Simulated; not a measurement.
## CdS (Greenockite, P6_3mc): modes against biaxial strain in the (0001) plane, that of a and b

Wanted: the shifts of the zone-centre modes of CdS (Greenockite, P6_3mc) with strain.

Main program and level: unnamed code; DFT LDA, scalar-relativistic, plane waves, PAW; PAW set soft_1.

The database entry behind the starting cell differs from later determinations by our own check (about 0.35 % long), so it need not match the best structure at ambient conditions.

## 1. The starting structure

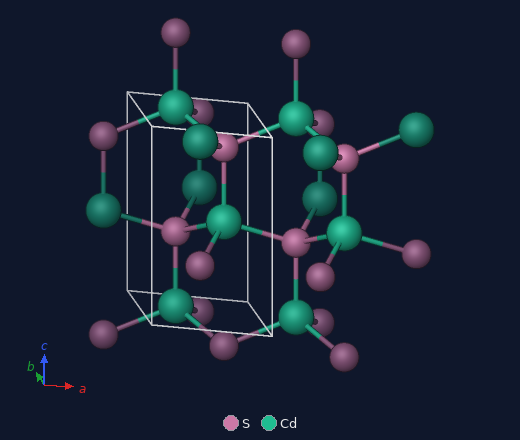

The starting structure, seen slightly off an axis (sulfur pink, cadmium teal). 2×1×1 cells are drawn. Some periodic images of atoms are drawn too.

## 2. Relaxation

The cell and atoms are relaxed, since residual forces and stress would shift the frequencies.

input.yaml

```yaml
crystal:
  lattice:
    - [4.15, 0.0, 0.0]
    - [-2.075, 3.5940054257, 0.0]
    - [0.0, 0.0, 6.737]
  atoms:
    - { symbol: S, position: [0.33333333, 0.66666667, 0.375] }
    - { symbol: S, position: [0.66666667, 0.33333333, 0.875] }
    - { symbol: Cd, position: [0.33333333, 0.66666667, 0.0] }
    - { symbol: Cd, position: [0.66666667, 0.33333333, 0.5] }
kpoints:
  mp_grid: { grid: [9, 9, 4] }
hamiltonian:
  xc: lda
  pseudopotentials: { kind: paw, paw: { folder: soft_1 }, xc_functional: pbe }
scf:
  occupations: { method: gaussian, width: 0.02 }
output:
  forces: true
  stress: true
  eigenvalues: true
relax:
  adjacent_minimum: "off"
  f_tol: 0.005
  max_steps: 80
  cell: { stress_tol: 0.05 }
```

Command:

```bash
$ dft run input.yaml --threads 8 --pin off --max-ram 16384MiB --backend cpu --events-out ev --progress --plain --runs-dir out
```

Numbers of over 12 decimals in the logs are rounded to 6 here.

The log of the run:

```text
Engine: dft, aarch64-unknown-linux-gnu
Pseudopotentials: kind: paw
Pseudopotential: S, paw, valence charge 6, recommended cutoff 420 eV (normal), soft_1/S.paw
Pseudopotential: Cd, paw, valence charge 20, recommended cutoff 420 eV (normal), soft_1/Cd.paw
Functional definition: SPW92
  exchange = slater_x
  correlation = pw_c
Crystal: 4 atoms, lattice volume = 100.483 Å³
Basis set: ecut = 420 eV, 1973 PW (Γ)
Bands: 32, of which v1, the nominal top of the filled ones, is band 26 counted from 1 (25 counted from 0)
Symmetry: 12 space group operations
Space group: P63mc (ITA 186), of the structure as read, at distance tolerance 4.6e-5 Å
k-points: 36 of 324 (time reversal used)
Non-local potential: S, projectors of the file, l = 0: 2, l = 1: 2, l = 2: 1
Non-local potential: Cd, projectors of the file, l = 0: 3, l = 1: 2, l = 2: 2, l = 3: 1
PAW form: soft (Blöchl's): semilocal exchange-correlation on the pseudo side does not see the compensation charge
PAW frozen core: S, regenerated for the run's functional, and the local potential with it (the file was generated under x = pbe(κ = 0.804, μ = 0.219515), c = pbe(β = 0.066725))
PAW frozen core: Cd, regenerated for the run's functional, and the local potential with it (the file was generated under x = pbe(κ = 0.804, μ = 0.219515), c = pbe(β = 0.066725))
PAW one-centre angular grid: S, 110 points (default); XC on 64 Gauss nodes
PAW one-centre angular grid: Cd, 590 points (default); XC on 64 Gauss nodes
Initial density: superposition of atomic densities (chi_scale 0.1, normalization cell, long waves kept (reshape's long-wave potential 0.00 eV rms))
Initial wavefunctions: pseudopotential atomic-orbital guess
Functional: x = slater, c = lda
SCF iter   1: F=—  HF=-17977.477796 eV  |F-HF|=—  |Δ(HF+E_count)|=         —  Δρ=2.30e-2  dr2=4.37e-1  ethr=3.10e-3  ⟨swp⟩=7.3  Hψ=5159  notcnv=0
preconditioner: auto → Resta (q_TF=auto, 2.445 Å⁻¹)  ε∞=4.6  [insulator: Δε(μ)=1.129 eV  Ē_g=11.655 eV  σ=0.020 eV  W_gap=1.00  n_scr=22 (ndim 8)  ℏωp=22.2 eV  f_vac=0.075  D(μ)=0.00/eV (n_scr^D=0)  ε∞_Penn≈4.6]
SCF iter   2: F=—  HF=-17977.377156 eV  |F-HF|=—  |Δ(HF+E_count)|=   1.01e-1  Δρ=1.17e-2  dr2=1.10e-1  ethr=8.40e-4  ⟨swp⟩=3.0  Hψ=2183  notcnv=0  defer=62
SCF iter   3: F=—  HF=-17977.357505 eV  |F-HF|=—  |Δ(HF+E_count)|=   1.97e-2  Δρ=3.59e-3  dr2=1.23e-2  ethr=2.12e-4  ⟨swp⟩=2.1  Hψ=1405  notcnv=0  defer=62
SCF iter   4: F=—  HF=-17977.355254 eV  |F-HF|=—  |Δ(HF+E_count)|=   2.25e-3  Δρ=7.60e-4  dr2=7.41e-4  ethr=2.36e-5  ⟨swp⟩=2.0  Hψ=1818  notcnv=0  defer=62
SCF iter   5: F=—  HF=-17977.355427 eV  |F-HF|=—  |Δ(HF+E_count)|=   1.73e-4  Δρ=3.20e-4  dr2=1.39e-4  ethr=1.43e-6  ⟨swp⟩=2.8  Hψ=1879  notcnv=0  defer=62
SCF iter   6: F=—  HF=-17977.355485 eV  |F-HF|=—  |Δ(HF+E_count)|=   5.82e-5  Δρ=6.32e-5  dr2=3.31e-6  ethr=2.67e-7  ⟨swp⟩=2.8  Hψ=1737  notcnv=0  defer=62
SCF iter   7: F=—  HF=-17977.355506 eV  |F-HF|=—  |Δ(HF+E_count)|=   2.06e-5  Δρ=9.62e-6  dr2=1.38e-7  ethr=6.37e-9  ⟨swp⟩=2.1  Hψ=1937  notcnv=0  defer=62
SCF iter   8: F=-17977.355506 eV  HF=-17977.355506 eV  |F-HF|=2.48e-9  |Δ(HF+E_count)|=   8.00e-8  Δρ=2.04e-6  dr2=6.12e-9  ethr=1.92e-10  ⟨swp⟩=10.7  Hψ=5072  notcnv=0
SCF 1 converged in 8 iterations: F = -17977.355506 eV  dr2 = 6.12e-9
  greatest PAW one-centre occupation: 1.001 electrons in one spin orbital (limit 2), on the Cd atom at site 3 (counted from 0), in its partial waves of l = 0
relax step   1: F+E_penalty+E_count = -17977.35550604 eV  Δ(F+E_penalty+E_count) = +0.000e0 eV  max|allowed force component| = 6.167e-2 eV/Å  Δτ_max = 0.0000 Å  P = -3.109 GPa  Ω = 100.483 Å³  (8 SCF iters, dr2 threshold 1.00e-7 eV, accepted)
Crystal: 4 atoms, lattice volume = 95.080 Å³
Basis set: ecut = 420 eV, 1811 PW (Γ)
Initial density: handed on by an earlier stage of this run
Initial wavefunctions: those handed on with the density
iter 1 solved again at ethr=8.50e-6 eV; its pass at ethr=3.10e-3 eV (dr2=4.42e-3 eV) is discarded
SCF iter   1: F=—  HF=-17977.410216 eV  |F-HF|=—  |Δ(HF+E_count)|=         —  Δρ=1.94e-3  dr2=4.89e-3  ethr=8.50e-6  ⟨swp⟩=2.4  Hψ=6715  notcnv=0
preconditioner: auto → Resta (q_TF=auto, 2.467 Å⁻¹)  ε∞=4.8  [insulator: Δε(μ)=1.055 eV  Ē_g=11.683 eV  σ=0.020 eV  W_gap=1.00  n_scr=22 (ndim 8)  ℏωp=22.8 eV  f_vac=0.093  D(μ)=0.00/eV (n_scr^D=0)  ε∞_Penn≈4.8]
SCF iter   2: F=—  HF=-17977.408851 eV  |F-HF|=—  |Δ(HF+E_count)|=   1.36e-3  Δρ=8.52e-4  dr2=1.02e-3  ethr=8.50e-6  ⟨swp⟩=2.0  Hψ=1345  notcnv=0
SCF iter   3: F=—  HF=-17977.408610 eV  |F-HF|=—  |Δ(HF+E_count)|=   2.41e-4  Δρ=2.33e-4  dr2=9.11e-5  ethr=1.95e-6  ⟨swp⟩=2.0  Hψ=1626  notcnv=0
SCF iter   4: F=—  HF=-17977.408609 eV  |F-HF|=—  |Δ(HF+E_count)|=   9.32e-7  Δρ=7.29e-5  dr2=7.56e-6  ethr=1.75e-7  ⟨swp⟩=2.7  Hψ=1781  notcnv=0
SCF iter   5: F=—  HF=-17977.408610 eV  |F-HF|=—  |Δ(HF+E_count)|=   1.22e-6  Δρ=3.63e-5  dr2=1.03e-6  ethr=1.45e-8  ⟨swp⟩=2.0  Hψ=2015  notcnv=0
SCF iter   6: F=-17977.408610 eV  HF=-17977.408610 eV  |F-HF|=5.78e-8  |Δ(HF+E_count)|=   1.65e-7  Δρ=1.20e-5  dr2=1.08e-7  ethr=7.69e-10  ⟨swp⟩=6.6  Hψ=5328  notcnv=0
SCF 2 converged in 6 iterations: F = -17977.408610 eV  dr2 = 1.08e-7
relax step   2: F+E_penalty+E_count = -17977.40861008 eV  Δ(F+E_penalty+E_count) = -5.310e-2 eV  max|allowed force component| = 1.556e-2 eV/Å  Δτ_max = 0.0027 Å  P = +0.241 GPa  Ω = 95.080 Å³  energy of the carried Pulay correction = +8.186e-4 eV  (6 SCF iters, dr2 threshold 4.00e-7 eV, accepted)
Crystal: 4 atoms, lattice volume = 95.442 Å³
iter 1 solved again at ethr=8.50e-8 eV; its pass at ethr=3.10e-3 eV (dr2=4.42e-5 eV) is discarded
SCF iter   1: F=—  HF=-17977.408860 eV  |F-HF|=—  |Δ(HF+E_count)|=         —  Δρ=1.46e-4  dr2=2.90e-5  ethr=8.50e-8  ⟨swp⟩=3.0  Hψ=6138  notcnv=0
preconditioner: auto → Resta (q_TF=auto, 2.466 Å⁻¹)  ε∞=4.8  [insulator: Δε(μ)=1.024 eV  Ē_g=11.671 eV  σ=0.020 eV  W_gap=1.00  n_scr=22 (ndim 8)  ℏωp=22.8 eV  f_vac=0.101  D(μ)=0.00/eV (n_scr^D=0)  ε∞_Penn≈4.8]
SCF iter   2: F=—  HF=-17977.408852 eV  |F-HF|=—  |Δ(HF+E_count)|=   8.30e-6  Δρ=5.91e-5  dr2=5.19e-6  ethr=5.58e-8  ⟨swp⟩=2.0  Hψ=1362  notcnv=0
SCF iter   3: F=—  HF=-17977.408850 eV  |F-HF|=—  |Δ(HF+E_count)|=   1.54e-6  Δρ=2.16e-5  dr2=5.44e-7  ethr=9.98e-9  ⟨swp⟩=2.0  Hψ=1458  notcnv=0
SCF iter   4: F=-17977.408850 eV  HF=-17977.408850 eV  |F-HF|=3.19e-8  |Δ(HF+E_count)|=   3.95e-8  Δρ=7.89e-6  dr2=9.39e-8  ethr=5.95e-10  ⟨swp⟩=5.9  Hψ=4617  notcnv=0
SCF 3 converged in 4 iterations: F = -17977.408850 eV  dr2 = 9.39e-8
relax step   3: F+E_penalty+E_count = -17977.40885035 eV  Δ(F+E_penalty+E_count) = -2.403e-4 eV  max|allowed force component| = 5.857e-3 eV/Å  Δτ_max = 0.0003 Å  P = -0.018 GPa  Ω = 95.442 Å³  energy of the carried Pulay correction = +7.624e-4 eV  (4 SCF iters, dr2 threshold 3.09e-7 eV, accepted)
[...]
relax step   4: F+E_penalty+E_count = -17977.40886219 eV  Δ(F+E_penalty+E_count) = -1.184e-5 eV  max|allowed force component| = 1.379e-4 eV/Å  Δτ_max = 0.0006 Å  P = +0.000 GPa  Ω = 95.417 Å³  energy of the carried Pulay correction = +7.662e-4 eV  (5 SCF iters, dr2 threshold 2.14e-9 eV, accepted)
Initial wavefunctions: pseudopotential atomic-orbital guess (no wavefunctions were taken with the density)
iter 1 solved again at ethr=6.14e-7 eV; its pass at ethr=3.10e-3 eV (dr2=3.19e-4 eV) is discarded
SCF iter   1: F=—  HF=-17977.408135 eV  |F-HF|=—  |Δ(HF+E_count)|=         —  Δρ=6.41e-5  dr2=6.34e-7  ethr=6.14e-7  ⟨swp⟩=3.9  Hψ=8561  notcnv=0
eigensolver tolerance schedule: the retry pair's looser diagonalisation over-reported the residual by 502.57 of it (diagonalisation noise at 0.11 of the residual, at the tolerance the schedule requests for it); recorded, not acted on — ethr = c·dr2/N_el stays at c = 1.0e-1
preconditioner: auto → Resta (q_TF=auto, 2.466 Å⁻¹)  ε∞=4.8  [insulator: Δε(μ)=1.026 eV  Ē_g=11.671 eV  σ=0.020 eV  W_gap=1.00  n_scr=22 (ndim 8)  ℏωp=22.8 eV  f_vac=0.100  D(μ)=0.00/eV (n_scr^D=0)  ε∞_Penn≈4.8]
SCF iter   2: F=—  HF=-17977.408124 eV  |F-HF|=—  |Δ(HF+E_count)|=   1.04e-5  Δρ=3.06e-5  dr2=1.94e-7  ethr=1.22e-9  ⟨swp⟩=2.6  Hψ=2173  notcnv=0
SCF iter   3: F=—  HF=-17977.408124 eV  |F-HF|=—  |Δ(HF+E_count)|=   4.82e-8  Δρ=1.22e-5  dr2=2.59e-8  ethr=3.73e-10  ⟨swp⟩=1.6  Hψ=1292  notcnv=0
SCF iter   4: F=—  HF=-17977.408124 eV  |F-HF|=—  |Δ(HF+E_count)|=   6.13e-9  Δρ=5.63e-7  dr2=1.94e-10  ethr=4.98e-11  ⟨swp⟩=2.6  Hψ=2095  notcnv=0
SCF iter   5: F=-17977.408124 eV  HF=-17977.408124 eV  |F-HF|=3.64e-12  |Δ(HF+E_count)|=  1.27e-10  Δρ=1.07e-7  dr2=9.20e-12  ethr=1.00e-12  ⟨swp⟩=5.2  Hψ=4268  notcnv=0
SCF 5 converged in 5 iterations: F = -17977.408124 eV  dr2 = 9.20e-12
  greatest PAW one-centre occupation: 1.001 electrons in one spin orbital (limit 2), on the Cd atom at site 2 (counted from 0), in its partial waves of l = 0
relax step   5: F+E_penalty+E_count = -17977.40812436 eV  Δ(F+E_penalty+E_count) = +7.378e-4 eV  max|allowed force component| = 1.388e-4 eV/Å  Δτ_max = 0.0000 Å  P = -0.002 GPa  Ω = 95.417 Å³  stress off target by 2.26e-3 GPa  SCF on the basis re-selected at this cell (its energy is not comparable with the rows above)  (5 SCF iters)
basis re-selected at this cell: Δ(F+E_penalty+E_count) = +7.378e-4 eV, ΔP = -0.002 GPa vs the last step (what re-selecting the basis moved, of the pressure what is left beyond the Pulay correction that the steps carried, after the strain that the cell walked since its last selection, with what the two solves' SCF thresholds leave and, on support functions, any second-order correction that the steps lacked; it is no measure of the basis error at this ecutwfc). The dense FFT grid was sized anew with the basis: this SCF ran on 30×30×45 points, the steps before it on 30×30×48, so part of this shift can come from that change (see relax.cell in the input reference). [rest of the remark cut]
SCF converged after 5 iterations
Free energy (F): -17977.408124 eV
Harris-Foulkes:  -17977.408124 eV  (|F-HF|=3.64e-12)
Internal energy: -17977.408124 eV  (E = F + TS)
E sigma→0 (E₀):  -17977.408124 eV
Fermi energy:    7.709198 eV
--- Per-component energies (eV) ---
  E_band       = -1003.801385
  E_kinetic    = 1095.128003
  E_local      = -7982.303094  (includes V_loc(G=0)·N_el)
  E_nonlocal   = 325.326414
  E_hartree    = 3626.377597
  E_xc         = -488.490986
  E_vxc        = -559.109740  (∫ρ·V_xc dr)
  E_paw        = -9079.153494  (= ΣΔE_a)
  E_vpaw       = -1135.598996  (= ΣTr[D̂ρ^β])
  E_aug_tail   = 0.000583  (compensation charges beyond the density's cutoff)
  E_ewald      = -5476.132682
  E_core_change = 1.839534  (= ΣΔE_core)
  E_smearing   = -0.000000  (= −TS)
  E_closure    = 0.000000  (closes the sum)
  Σ components = -17977.408124   (vs F -17977.408124, Δ=0.00e0)
--- Forces (eV/Å), atoms counted from 1 ---
  atom   1  S      0.00000000     0.00000000     0.00013888
  atom   2  S      0.00000000    -0.00000000     0.00013888
  atom   3  Cd    -0.00000000     0.00000000    -0.00013874
  atom   4  Cd    -0.00000000    -0.00000000    -0.00013874
  max |Σ_I F_I| component: 2.75e-7 eV/Å
--- Stress (GPa, compression-positive) ---
       -0.001535       0.000000      -0.000000
        0.000000      -0.001535      -0.000000
       -0.000000      -0.000000      -0.002259
  P = ⅓ Tr σ = -0.0018 GPa (-0.018 kbar)
--- Band table (eV; the first three rows and the last of 36) ---
  k-point 0: bands = [... 22 lower, 6.3625, 7.1344, 7.1960, 7.1960, 8.2222, 9.8052, 13.4642, 13.4642, ... 2 higher]
  k-point 1: bands = [... 22 lower, 6.4767, 6.4767, 7.0652, 7.0652, 9.1680, 9.8838, 13.2532, 13.5383, ... 2 higher]
  k-point 2: bands = [... 22 lower, 6.7627, 6.7627, 6.7627, 6.7627, 9.9010, 9.9010, 13.1790, 13.1790, ... 2 higher]
  k-point 35: bands = [... 22 lower, 4.5099, 4.5099, 5.9503, 5.9503, 11.4491, 11.4491, 13.0563, 13.0563, ... 2 higher]
--- Relaxed structure (4 steps of the walk, 4 accepted, 1 SCFs on fresh bases) ---
  F+E_penalty+E_count = -17977.40812436 eV   max|allowed force component| = 1.388e-4 eV/Å   (the final SCF, on the basis selected at the relaxed cell)
  cell:  # Å, volume = 95.4172 Å³
    - [4.073844, 0, -2.0130134641834118e-17]
    - [-2.036922, 3.528052, 1.0065067320917062e-17]
    - [-3.2678727007744265e-17, 0, 6.638762]
  atoms:
    - { symbol: S, position: [0.333333, 0.666667, 0.375536] }
    - { symbol: S, position: [0.666667, 0.333333, 0.875536] }
    - { symbol: Cd, position: [0.333333, 0.666667, -0.000535814] }
    - { symbol: Cd, position: [0.666667, 0.333333, 0.499464] }
```

Elapsed: 13 s, on 8 threads of Arm Neoverse N1, shared host; peak memory 0.49 GiB; 91 s of CPU time.

Step by step:

```csv
step,energy less that of the first step (eV),largest force component (eV/Å),pressure (GPa),volume (Å³)
1,0.0000,0.0617,-3.11,100.48
2,-0.0531,0.0156,0.24,95.08
3,-0.0533,0.0059,-0.02,95.44
4,-0.0534,0.0001,0.00,95.42
5*,-0.0526,0.0001,0.00,95.42
```

Relaxation steps marked * repeat the geometry before them on a plane-wave basis chosen anew for their cell, so energy and pressure can jump there.

The run keeps the 12 symmetry operations that it works with, so distortions that break them were not tested.

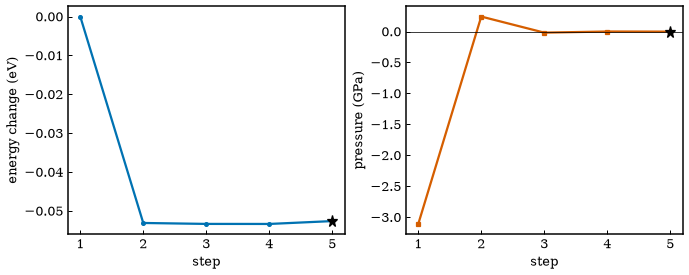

Energy and pressure along the relaxation. Stars mark steps on a basis chosen anew.

```
conventional cell, symmetrised  before  after  change
                         a (Å)   4.150  4.074  -1.8 %
                         b (Å)   4.150  4.074  -1.8 %
                         c (Å)   6.737  6.639  -1.5 %
              volume (Å³/atom)   25.12  23.85  -5.0 %
```

Final coordinates:

```cif
data_structure
_symmetry_space_group_name_H-M 'P 1'
_symmetry_Int_Tables_number 1
_cell_length_a 4.0738
_cell_length_b 4.0738
_cell_length_c 6.6388
_cell_angle_alpha 90.000
_cell_angle_beta 90.000
_cell_angle_gamma 120.000
_cell_volume 95.42
loop_
_atom_site_label
_atom_site_type_symbol
_atom_site_fract_x
_atom_site_fract_y
_atom_site_fract_z
_atom_site_occupancy
S1 S 0.33333 0.66667 0.37554 1
S2 S 0.66667 0.33333 0.87554 1
Cd3 Cd 0.33333 0.66667 0.99946 1
Cd4 Cd 0.66667 0.33333 0.49946 1
```

Numbers from this step:

```yaml
pressure: -0.001776 GPa
gap_on_the_k_mesh: 1.026 eV
volume_per_atom: 23.85 Å³
```

In this step the volume went from 25.12 to 23.85 Å³/atom.

## 3. Tight relaxation

A first tight relaxation and response on 9×9×4 k points, not shown, drew a warning on the mesh, so the tight relaxation is repeated on 15×15×8 points.

input.yaml, the sections that differ from step 2:

```yaml
crystal:
  lattice:
    - [4.0738438776, 0.0, 0.0]
    - [-2.0369219388, 3.5280522891, 0.0]
    - [0.0, 0.0, 6.6387624485]
  atoms:
    - { symbol: S, position: [0.3333333333, 0.6666666667, 0.3755358143] }
    - { symbol: S, position: [0.6666666667, 0.3333333333, 0.8755358143] }
    - { symbol: Cd, position: [0.3333333333, 0.6666666667, -0.0005358143] }
    - { symbol: Cd, position: [0.6666666667, 0.3333333333, 0.4994641857] }
kpoints:
  mp_grid: { grid: [15, 15, 8] }
scf:
  occupations: { method: fixed }
relax:
  adjacent_minimum: "off"
  f_tol: 0.001
  max_steps: 60
  cell: { stress_tol: 0.01 }
# hamiltonian, output: as in step 2
```

The log of the run:

```text
[...]
Crystal: 4 atoms, lattice volume = 95.417 Å³
Basis set: ecut = 420 eV, 1811 PW (Γ)
Bands: 32, of which v1, the nominal top of the filled ones, is band 26 counted from 1 (25 counted from 0)
Symmetry: 12 space group operations
[...]
k-points: 135 of 1800 (time reversal used)
[...]
--- Relaxed structure (1 steps of the walk, 1 accepted, 1 SCFs on fresh bases) ---
[...]
cell:  # Å, volume = 95.4172 Å³
    - [4.073844, 0.0, 0.0]
    - [-2.036922, 3.528052, 0.0]
    - [0.0, 0.0, 6.6387624485]
  atoms:
    - { symbol: S, position: [0.333333, 0.666667, 0.375536] }
    - { symbol: S, position: [0.666667, 0.333333, 0.875536] }
    - { symbol: Cd, position: [0.333333, 0.666667, -0.0005358143] }
    - { symbol: Cd, position: [0.666667, 0.333333, 0.499464] }
[key lines of the parts left out:]
SCF converged after 7 iterations
Free energy (F): -17977.408543 eV
Fermi energy:    7.195755 eV
P = ⅓ Tr σ = -0.0005 GPa (-0.005 kbar)
```

Run time: 19 s. Hardware: 8 threads; peak memory 0.65 GiB; 2.5 min of CPU time.

Little changed from the start: no atom moved by 0.005 Å and no cell edge by 0.1 %.

Numbers from this step:

- pressure: -5.18e-4 GPa

The largest force component left is 0.11 meV/Å and the pressure is -0.001 GPa, within the tolerances set. The cell now holds 23.85 Å³/atom.

(Continued in part 2 of 3.)

[Logs are printed without paths, hosts, clocks, repeated set-up lines and the standing remarks that a program may print on its own settings, such as how far it seeks lower states.]

[Hosts, paths, dates, database ids (printed as entryN), source tags and the programs' standing remarks are cut or masked in the printed files.]
